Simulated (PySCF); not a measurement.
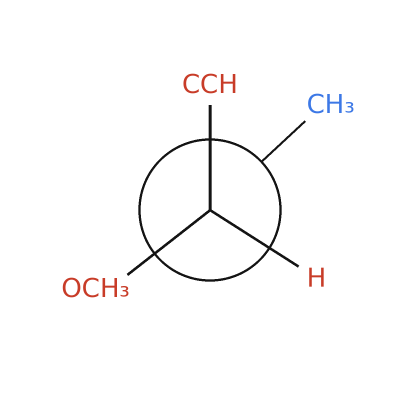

A Newman projection along the Ge–O bond, germanium in front; angles are drawn as computed, but eclipsed bonds slightly apart. Geometry: a frame of a GFN2-xTB molecular-dynamics simulation, not a minimum.

Which molecule is it?

Answer. C4H8GeO2, C#[C][GeH]([O]C)[O]C

What is the torsion angle from the front OCH3 to the back CH3? The sign is positive where the front bond must turn clockwise to cover the back bond.

Answer. 175°, antiperiplanar (anti).

Time and hardware: the PBE0/pcSseg-1 NMR shielding run behind this (15 atoms in its input) took 68 s (wall time) on one thread (processor not recorded).
